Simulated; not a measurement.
Run report: PaAs$_{2}$, single-point calculation (part 1 of 2)

The run: single-point calculation of PaAs$_{2}$ (6 atoms in the cell). Method and program: DFT, PBE, plane waves, PAW, Ueff = 3 eV on Pa f, spin-polarised.

The structure was built on a prototype by a generator; it need not be a known phase. Figures and captions count atoms from 1; the log counts them from 0 in places.

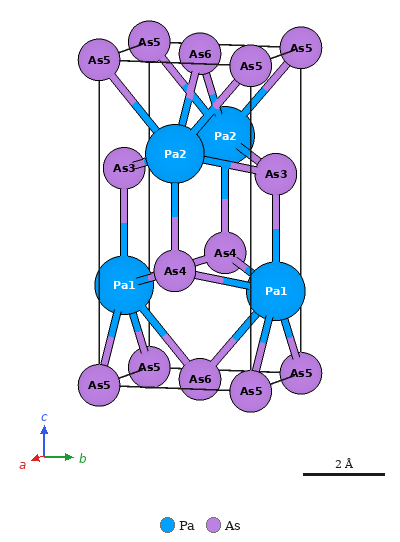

Fig. 1: The structure (ball-and-stick view of the cell of the calculation, seen slightly off an axis; atoms are numbered from 1 in the order of the input).

Input:
```yaml
crystal:
  lattice:
    - [3.965370314647, -1.992805880322e-35, -3.060949832175e-32]
    - [-1.992805880322e-35, 3.965370314647, 0.0]
    - [-5.396506687051e-32, 0.0, 8.137769260986]
  atoms:
    - { symbol: Pa, position: [0.5, 1.913227629386e-68, 0.2797411980835], spin: 1.0 }
    - { symbol: Pa, position: [1.542877658087e-33, 0.5, 0.7202587950454], spin: -1.0 }
    - { symbol: As, position: [0.5, 4.370797384376e-68, 0.6390729875034] }
    - { symbol: As, position: [9.888268282505e-34, 0.5, 0.3609274285609] }
    - { symbol: As, position: [1.658304914303e-33, 2.292448466425e-85, -2.045966361267e-07] }
    - { symbol: As, position: [0.5, 0.5, -2.045966361267e-07] }
basis:
  ecutwfc: "800 eV"
  ecutrho_ratio: 4
kpoints:
  mp_grid: { grid: [6, 6, 4] }
hamiltonian:
  xc: pbe
  hubbard: { sites: [{ species: Pa, l: f, u_eff: 3.0 }] }
scf:
  occupations: { method: gaussian, width: 0.05 }
  mixing: { preconditioner: resta }
output:
  forces: true
  stress: true
  write_density: true
  write_potential: true
  elf: true
  volumetric_format: npy
magnetization:
  spin_polarized: true
```

Run on 8 threads of Arm Neoverse V2, 24 GiB of memory available, shared host.

Launch command:
```bash
dft run input.yaml --threads 8 --pin off --max-ram 12288MiB --backend cpu --events-out ev --progress --plain --runs-dir out
```

The program's output:
```
Pa: projections on atomic orbitals take those of the free atom [Xe 4f14 5d10] 5f2 6s2 6p6 6d1 7s2, of charge +0.00 (hamiltonian.pseudopotentials.projection_atoms); the dataset's partial waves leave at most 6.5e-5 of an orbital's norm unspanned inside its sphere
As: projections on atomic orbitals take those of the free atom [Ar] 3d10 4s2 4p3, of charge +0.00 (hamiltonian.pseudopotentials.projection_atoms); the dataset's partial waves leave at most 1.7e-6 of an orbital's norm unspanned inside its sphere
band count auto-derived: 61, from the close of a first SCF at 53 (N_el = 86.0; filled up to band 43; 53 by the electrons, moments and atoms)
Engine: dft, aarch64-unknown-linux-gnu
Pseudopotentials: kind: paw
Pseudopotential: Pa, paw, valence charge 13, recommended cutoff 420 eV (normal), Pa.paw
Pseudopotential: As, paw, valence charge 15, recommended cutoff 420 eV (normal), As.paw
Functional definition: PBE
  parameter kappa = 0.804
  parameter beta = 0.06672455060314922
  exchange = pbe_x(kappa = kappa, mu = beta*pi^2/3)
  correlation = pbe_c(beta = beta)
Crystal: 6 atoms, lattice volume = 127.960 Å³
Basis set: ecut = 800 eV, 6537 PW (Γ), exchange–correlation on 80×80×160 points (8 copies of the dense FFT grid, shifted against one another)
Bands: 53, of which v1, the nominal top of the filled ones, is band 43 counted from 1 (42 counted from 0)
Symmetry: 8 space group operations
Space group: P4mm (ITA 99), of the structure as read, at distance tolerance 5.0e-5 Å
Magnetic group: BNS 129.413 (UNI 1073), of the structure as read, at distance tolerance 5.0e-5 Å
k-points: 30 of 144 (time reversal used)
Non-local potential: Pa, projectors of the file, l = 0: 3, l = 1: 2, l = 2: 2, l = 3: 3
Non-local potential: As, projectors of the file, l = 0: 2, l = 1: 2, l = 2: 3, l = 3: 1
PAW form: soft (Blöchl's): semilocal exchange-correlation on the pseudo side does not see the compensation charge
PAW one-centre angular grid: Pa, 590 points (default); XC on 64 Gauss nodes
PAW one-centre angular grid: As, 590 points (default); XC on 64 Gauss nodes
Initial density: superposition of atomic densities (chi_scale 0.1, normalization cell, long waves kept (reshape's long-wave potential 0.08 eV rms))
Starting moments: Σ|m| = 2 μB on 2 of 6 sites
Starting magnetic order: antiferromagnet; an inversion exchanges its spin sublattices: spin-degenerate at every k-point
Initial wavefunctions: pseudopotential atomic-orbital guess
Functional: x = pbe(κ = 0.804, μ = 0.2195149727645171), c = pbe(β = 0.06672455060314922)
SCF iter   1: F=—  HF=-46722.571243 eV  |F-HF|=—  |Δ(HF+E_count)|=         —  Δρ=2.75e-2 (↑2.75e-2 ↓2.75e-2)  dr2=6.19e0  dr2_m=9.92e-2  M=-0.000 μB ∫|m|=1.016 μB  β_m=0.30  ethr=3.10e-3  ⟨swp⟩=6.0  Hψ=11130  notcnv=0
preconditioner: resta → none: no Penn estimate of ε∞ (the spectrum reads as a metal's), so the residual is mixed unfiltered; type scf.mixing.eps_inf to filter at a value of your own  [metal: Δε(μ)=0.025 eV  Ē_g=10.335 eV  σ=0.050 eV  W_gap=0.28  ℏωp=21.3 eV]
SCF iter   2: F=—  HF=-46721.885262 eV  |F-HF|=—  |Δ(HF+E_count)|=   6.86e-1  Δρ=1.56e-2 (↑1.55e-2 ↓1.56e-2)  dr2=3.55e0  dr2_m=4.17e-2  M=0.000 μB ∫|m|=1.087 μB  β_m=0.30  ethr=3.10e-3  ⟨swp⟩=4.0  Hψ=6050  notcnv=0  defer=168
SCF iter   3: F=—  HF=-46721.524898 eV  |F-HF|=—  |Δ(HF+E_count)|=   3.60e-1  Δρ=1.04e-2 (↑1.04e-2 ↓1.04e-2)  dr2=9.56e-1  dr2_m=1.95e-2  M=-0.001 μB ∫|m|=1.093 μB  β_m=0.30  ethr=3.10e-3  ⟨swp⟩=3.2  Hψ=5743  notcnv=0  defer=162
SCF iter   4: F=—  HF=-46721.456439 eV  |F-HF|=—  |Δ(HF+E_count)|=   6.85e-2  Δρ=8.53e-3 (↑8.27e-3 ↓8.53e-3)  dr2=3.06e-1  dr2_m=2.32e-2  M=0.006 μB ∫|m|=0.871 μB  β_m=0.30  ethr=1.11e-3  ⟨swp⟩=3.2  Hψ=4931  notcnv=0  defer=158
SCF iter   5: F=—  HF=-46721.448243 eV  |F-HF|=—  |Δ(HF+E_count)|=   8.20e-3  Δρ=4.29e-3 (↑4.29e-3 ↓3.56e-3)  dr2=5.65e-2  dr2_m=8.73e-3  M=-0.032 μB ∫|m|=0.899 μB  β_m=0.30  ethr=3.56e-4  ⟨swp⟩=3.7  Hψ=4534  notcnv=0  defer=160
SCF iter   6: F=—  HF=-46721.523974 eV  |F-HF|=—  |Δ(HF+E_count)|=   7.57e-2  Δρ=1.01e-2 (↑7.84e-3 ↓1.01e-2)  dr2=1.49e0  dr2_m=1.73e-2  M=0.178 μB ∫|m|=0.848 μB  β_m=0.30  ethr=6.57e-5  ⟨swp⟩=5.2  Hψ=7882  notcnv=0  defer=143
SCF iter   7: F=—  HF=-46721.471018 eV  |F-HF|=—  |Δ(HF+E_count)|=   5.30e-2  Δρ=3.43e-3 (↑1.64e-3 ↓3.43e-3)  dr2=2.42e-2  dr2_m=6.48e-3  M=0.058 μB ∫|m|=0.760 μB  β_m=0.30  ethr=6.57e-5  ⟨swp⟩=4.3  Hψ=6396  notcnv=0  defer=157
SCF iter   8: F=—  HF=-46721.476853 eV  |F-HF|=—  |Δ(HF+E_count)|=   5.84e-3  Δρ=2.67e-3 (↑2.67e-3 ↓1.60e-3)  dr2=1.07e-2  dr2_m=4.87e-3  M=0.009 μB ∫|m|=0.722 μB  β_m=0.30  ethr=2.81e-5  ⟨swp⟩=3.1  Hψ=4223  notcnv=0  defer=174
SCF iter   9: F=—  HF=-46721.481432 eV  |F-HF|=—  |Δ(HF+E_count)|=   4.58e-3  Δρ=2.47e-3 (↑2.47e-3 ↓1.32e-3)  dr2=8.44e-3  dr2_m=4.03e-3  M=0.005 μB ∫|m|=0.677 μB  β_m=0.30  ethr=1.25e-5  ⟨swp⟩=2.2  Hψ=3370  notcnv=0  defer=168
Mixer restart at iter 9: flushing history
spin-set hold released at iteration 9 (site moments contracting): the magnetisation degrees of freedom join the quasi-Newton model from the next iteration; the mixer history was flushed
SCF iter  10: F=—  HF=-46721.495057 eV  |F-HF|=—  |Δ(HF+E_count)|=   1.36e-2  Δρ=5.04e-3 (↑2.27e-3 ↓5.04e-3)  dr2=2.62e-1  dr2_m=4.34e-3  M=0.105 μB ∫|m|=0.644 μB  β_m=0.10  ethr=9.81e-6  ⟨swp⟩=4.4  Hψ=5329  notcnv=0  defer=166  recentre
SCF iter  11: F=—  HF=-46721.483199 eV  |F-HF|=—  |Δ(HF+E_count)|=   1.19e-2  Δρ=2.74e-3 (↑2.74e-3 ↓1.07e-3)  dr2=1.97e-2  dr2_m=3.90e-3  M=-0.005 μB ∫|m|=0.660 μB  β_m=0.01  ethr=9.81e-6  ⟨swp⟩=3.7  Hψ=5412  notcnv=0  defer=168
SCF iter  12: F=—  HF=-46721.483356 eV  |F-HF|=—  |Δ(HF+E_count)|=   1.57e-4  Δρ=1.68e-3 (↑1.68e-3 ↓1.68e-3)  dr2=7.63e-5  dr2_m=3.28e-3  M=0.022 μB ∫|m|=0.648 μB  β_m=0.03  ethr=9.81e-6  ⟨swp⟩=2.7  Hψ=3848  notcnv=0  defer=158
SCF iter  13: F=—  HF=-46721.484809 eV  |F-HF|=—  |Δ(HF+E_count)|=   1.45e-3  Δρ=1.65e-3 (↑1.65e-3 ↓1.43e-3)  dr2=5.27e-4  dr2_m=2.72e-3  M=0.018 μB ∫|m|=0.626 μB  β_m=0.05  ethr=8.87e-8  ⟨swp⟩=2.8  Hψ=5882  notcnv=0  defer=157
SCF iter  14: F=—  HF=-46721.488795 eV  |F-HF|=—  |Δ(HF+E_count)|=   3.99e-3  Δρ=1.25e-3 (↑1.25e-3 ↓1.08e-3)  dr2=6.92e-4  dr2_m=1.52e-3  M=0.015 μB ∫|m|=0.545 μB  β_m=0.14  ethr=8.87e-8  ⟨swp⟩=3.4  Hψ=6710  notcnv=0  defer=157
SCF iter  15: F=—  HF=-46721.491615 eV  |F-HF|=—  |Δ(HF+E_count)|=   2.82e-3  Δρ=9.22e-4 (↑6.23e-4 ↓9.22e-4)  dr2=5.52e-4  dr2_m=6.78e-4  M=0.014 μB ∫|m|=0.395 μB  β_m=0.33  ethr=8.87e-8  ⟨swp⟩=3.6  Hψ=7402  notcnv=0  defer=160
SCF iter  16: F=—  HF=-46721.492177 eV  |F-HF|=—  |Δ(HF+E_count)|=   5.62e-4  Δρ=7.42e-4 (↑4.42e-4 ↓7.42e-4)  dr2=9.07e-4  dr2_m=3.61e-4  M=0.010 μB ∫|m|=0.318 μB  β_m=0.66  ethr=8.87e-8  ⟨swp⟩=3.1  Hψ=6524  notcnv=0  defer=158
SCF iter  17: F=—  HF=-46721.494629 eV  |F-HF|=—  |Δ(HF+E_count)|=   2.45e-3  Δρ=7.08e-4 (↑5.69e-4 ↓7.08e-4)  dr2=1.14e-2  dr2_m=1.39e-4  M=0.008 μB ∫|m|=0.266 μB  β_m=0.19  ethr=8.87e-8  ⟨swp⟩=3.7  Hψ=7121  notcnv=0  defer=158  recentre
SCF iter  18: F=—  HF=-46721.493245 eV  |F-HF|=—  |Δ(HF+E_count)|=   1.38e-3  Δρ=3.58e-4 (↑3.58e-4 ↓2.48e-4)  dr2=6.65e-5  dr2_m=1.03e-4  M=0.005 μB ∫|m|=0.278 μB  β_m=0.46  ethr=8.87e-8  ⟨swp⟩=3.6  Hψ=6761  notcnv=0  defer=156
SCF iter  19: F=—  HF=-46721.493820 eV  |F-HF|=—  |Δ(HF+E_count)|=   5.76e-4  Δρ=1.66e-4 (↑1.46e-4 ↓1.66e-4)  dr2=5.94e-5  dr2_m=2.10e-5  M=0.005 μB ∫|m|=0.192 μB  β_m=0.48  ethr=7.73e-8  ⟨swp⟩=3.4  Hψ=6476  notcnv=0  defer=157
SCF iter  20: F=—  HF=-46721.493985 eV  |F-HF|=—  |Δ(HF+E_count)|=   1.65e-4  Δρ=1.10e-4 (↑7.18e-5 ↓1.10e-4)  dr2=6.39e-5  dr2_m=8.09e-6  M=0.003 μB ∫|m|=0.142 μB  β_m=0.54  ethr=6.91e-8  ⟨swp⟩=2.9  Hψ=6334  notcnv=0  defer=137
SCF iter  21: F=—  HF=-46721.494072 eV  |F-HF|=—  |Δ(HF+E_count)|=   8.72e-5  Δρ=1.17e-4 (↑1.17e-4 ↓5.62e-5)  dr2=7.75e-5  dr2_m=5.34e-6  M=0.002 μB ∫|m|=0.108 μB  β_m=0.55  ethr=6.91e-8  ⟨swp⟩=2.6  Hψ=5218  notcnv=0  defer=127
SCF iter  22: F=—  HF=-46721.494139 eV  |F-HF|=—  |Δ(HF+E_count)|=   6.65e-5  Δρ=7.98e-5 (↑5.18e-5 ↓7.98e-5)  dr2=4.05e-5  dr2_m=1.78e-6  M=0.001 μB ∫|m|=0.065 μB  β_m=0.68  ethr=6.91e-8  ⟨swp⟩=2.6  Hψ=5962  notcnv=0  defer=127
SCF iter  23: F=—  HF=-46721.494169 eV  |F-HF|=—  |Δ(HF+E_count)|=   3.06e-5  Δρ=3.64e-5 (↑3.64e-5 ↓2.92e-5)  dr2=9.39e-6  dr2_m=4.14e-7  M=-0.000 μB ∫|m|=0.030 μB  β_m=0.63  ethr=4.71e-8  ⟨swp⟩=2.7  Hψ=5927  notcnv=0  defer=120
SCF iter  24: F=—  HF=-46721.494178 eV  |F-HF|=—  |Δ(HF+E_count)|=   8.56e-6  Δρ=3.07e-5 (↑3.07e-5 ↓2.09e-5)  dr2=6.47e-6  dr2_m=1.34e-7  M=-0.001 μB ∫|m|=0.002 μB  β_m=0.55  ethr=1.09e-8  ⟨swp⟩=3.0  Hψ=6038  notcnv=0  defer=119
SCF iter  25: F=—  HF=-46721.494179 eV  |F-HF|=—  |Δ(HF+E_count)|=   8.31e-7  Δρ=1.90e-5 (↑1.90e-5 ↓1.62e-5)  dr2=7.53e-6  dr2_m=6.06e-8  M=-0.002 μB ∫|m|=0.004 μB  β_m=0.40  ethr=7.52e-9  ⟨swp⟩=2.5  Hψ=4310  notcnv=0  defer=119
SCF iter  26: F=—  HF=-46721.494178 eV  |F-HF|=—  |Δ(HF+E_count)|=   1.04e-6  Δρ=7.52e-6 (↑7.52e-6 ↓7.36e-6)  dr2=1.57e-7  dr2_m=5.46e-8  M=-0.002 μB ∫|m|=0.006 μB  β_m=0.42  ethr=7.52e-9  ⟨swp⟩=2.0  Hψ=3756  notcnv=0  defer=119
SCF iter  27: F=—  HF=-46721.494178 eV  |F-HF|=—  |Δ(HF+E_count)|=   4.01e-7  Δρ=6.64e-6 (↑6.44e-6 ↓6.64e-6)  dr2=1.71e-7  dr2_m=2.56e-8  M=-0.002 μB ∫|m|=0.003 μB  β_m=0.59  ethr=1.16e-10  ⟨swp⟩=13.3  Hψ=15761  notcnv=0
SCF iter  28: F=—  HF=-46721.494178 eV  |F-HF|=—  |Δ(HF+E_count)|=   1.36e-7  Δρ=4.59e-6 (↑4.59e-6 ↓3.70e-6)  dr2=1.45e-7  dr2_m=9.18e-9  M=-0.002 μB ∫|m|=0.002 μB  β_m=0.68  ethr=1.83e-10  ⟨swp⟩=2.2  Hψ=5680  notcnv=0
SCF iter  29: F=—  HF=-46721.494178 eV  |F-HF|=—  |Δ(HF+E_count)|=   9.43e-8  Δρ=3.49e-6 (↑3.49e-6 ↓3.25e-6)  dr2=2.25e-7  dr2_m=2.53e-9  M=-0.002 μB ∫|m|=0.002 μB  β_m=0.62  ethr=1.68e-10  ⟨swp⟩=2.0  Hψ=4936  notcnv=0
SCF iter  30: F=—  HF=-46721.494178 eV  |F-HF|=—  |Δ(HF+E_count)|=   3.36e-8  Δρ=4.78e-6 (↑4.50e-6 ↓4.78e-6)  dr2=5.28e-7  dr2_m=1.35e-9  M=-0.002 μB ∫|m|=0.002 μB  β_m=0.44  ethr=1.68e-10  ⟨swp⟩=2.0  Hψ=3740  notcnv=0
SCF iter  31: F=-46721.494178 eV  HF=-46721.494178 eV  |F-HF|=2.25e-8  |Δ(HF+E_count)|=   1.80e-8  Δρ=1.42e-6 (↑1.42e-6 ↓1.42e-6)  dr2=3.01e-8  dr2_m=8.88e-10  M=-0.002 μB ∫|m|=0.002 μB  ethr=1.16e-10  ⟨swp⟩=3.1  Hψ=9996  notcnv=0
SCF 1, on 53 bands, converged in 31 iterations: F = -46721.494178 eV; the run's SCF on all bands comes behind
  greatest PAW one-centre occupation: 0.999 electrons in one spin orbital (limit 2), on the As atom at site 4 (counted from 0), in its partial waves of l = 2
The result of the SCF on 53 bands, without a stress, told ahead of the SCF on all bands, whose result is the run's:
SCF converged after 31 iterations
Magnetization: -0.0016 μB (42.9992 up, 43.0008 down)
Absolute magnetization: 0.0019 μB (∫|ρ↑−ρ↓|, with the PAW one-centre terms)
Spin contamination: 0.0000 ħ² per cell (⟨S²⟩ above its minimum at these occupations)
Per-site moments (μB) at R_I (Å): [(-0.0006744277294897528, 1.1882987436185393), (-0.000604528729124031, 1.188298418015572), (4.6993518605899126e-5, 1.188298418015572), (3.872659546279694e-5, 1.1882987436185393), (-3.372193874849159e-6, 1.156625348753625), (-3.3721938748645065e-6, 1.156625348753625)]
Free energy (F): -46721.494178 eV
Harris-Foulkes:  -46721.494178 eV  (|F-HF|=2.25e-8)
Internal energy: -46721.489745 eV  (E = F + TS)
E sigma→0 (E₀):  -46721.491962 eV
Entropy (-TS):   -0.004433 eV (-0.739 meV/atom)
Fermi energy:    15.577132 eV
--- Per-component energies (eV) ---
  E_band       = -642.592466
  E_kinetic    = 915.320531
  E_local      = -6975.473973  (includes V_loc(G=0)·N_el)
  E_nonlocal   = -2317.427957
  E_hartree    = 3840.009087
  E_xc         = -795.832436
  E_vxc        = -684.788665  (∫ρ·V_xc dr)
  E_hubbard    = 3.894979  (on-site DFT+U / exact-exchange correction)
  E_vhub       = 3.360237  (the Hubbard potential's part of the band-sum identity)
  E_paw        = -32252.729693  (= ΣΔE_a)
  E_vpaw       = 736.399557  (= ΣTr[D̂ρ^β])
  E_aug_tail   = -0.000010  (compensation charges beyond the density's cutoff)
  E_ewald      = -9139.250272
  E_smearing   = -0.004433  (= −TS)
  E_closure    = -0.000000  (closes the sum)
  Σ components = -46721.494178   (vs F -46721.494178, Δ=0.00e0)
--- Forces (eV/Å), atoms counted from 1 ---
  atom   1  Pa     0.00000000     0.00000000    -0.00417184
  atom   2  Pa     0.00000000    -0.00000000     0.00406114
  atom   3  As     0.00000000     0.00000000    -0.00324537
  atom   4  As     0.00000000    -0.00000000     0.00316029
  atom   5  As    -0.00000000     0.00000000     0.00008023
  atom   6  As     0.00000000    -0.00000000     0.00008023
  max |Σ_I F_I| component: 3.53e-5 eV/Å
--- Band table (eV; the first three rows and the last of 60) ---
  k-point 0 ↑: bands = ["-27.6973", "-27.6918", "-20.3920", "-20.3631", "-20.3206", "-20.2887", "-20.2673", "-20.2673", "-20.2473", "-20.2473", "-20.2427", "-20.2055", "-19.6398", "-19.6388", "-19.6357", "-19.6334", "-19.6285", "-19.6285", "-19.6256", "-19.6256", "-19.6153", "-19.6139", "-4.4799", "-4.0763", "-3.9457", "-3.9457", "-3.8932", "-3.8932", "1.9561", "4.5118", "4.5502", "7.4308", "10.8159", "11.3142", "11.3142", "11.5410", "12.6250", "13.4131", "13.4131", "14.1008", "14.2616", "14.2616", "15.4914", "15.7812", "16.0201", "16.0293", "16.0293", "16.3579", "16.3612", "16.3612", "16.4493", "16.5361", "17.2357"]
  k-point 1 ↑: bands = ["-27.6970", "-27.6922", "-20.3920", "-20.3631", "-20.3206", "-20.2887", "-20.2673", "-20.2673", "-20.2473", "-20.2473", "-20.2427", "-20.2055", "-19.6398", "-19.6388", "-19.6357", "-19.6334", "-19.6285", "-19.6285", "-19.6257", "-19.6257", "-19.6153", "-19.6139", "-4.4284", "-4.1397", "-3.9408", "-3.9408", "-3.8982", "-3.8982", "2.1040", "4.0895", "4.7492", "7.4321", "10.8918", "11.3444", "11.3444", "11.9088", "12.5223", "13.3177", "13.3177", "14.3086", "14.3086", "14.3927", "14.9352", "15.5884", "16.0020", "16.0020", "16.0067", "16.3641", "16.3766", "16.3766", "16.4690", "16.5219", "16.9228"]
  k-point 2 ↑: bands = ["-27.6966", "-27.6926", "-20.3920", "-20.3631", "-20.3206", "-20.2887", "-20.2672", "-20.2672", "-20.2473", "-20.2473", "-20.2427", "-20.2055", "-19.6398", "-19.6388", "-19.6357", "-19.6334", "-19.6285", "-19.6285", "-19.6257", "-19.6257", "-19.6153", "-19.6139", "-4.3242", "-4.2557", "-3.9343", "-3.9343", "-3.9047", "-3.9047", "2.2903", "3.7783", "4.8041", "7.4334", "10.8855", "11.3764", "11.3764", "12.4375", "12.7217", "13.2273", "13.2273", "13.9033", "14.3508", "14.3508", "14.8326", "15.2322", "15.9736", "15.9736", "16.0587", "16.3713", "16.3920", "16.3920", "16.4851", "16.5071", "16.8036"]
```

Run time: the run behind this (6 atoms in its input) took 54 s on 8 threads of Arm Neoverse V2. The machine was shared, so the time is rough. The program was a development build.
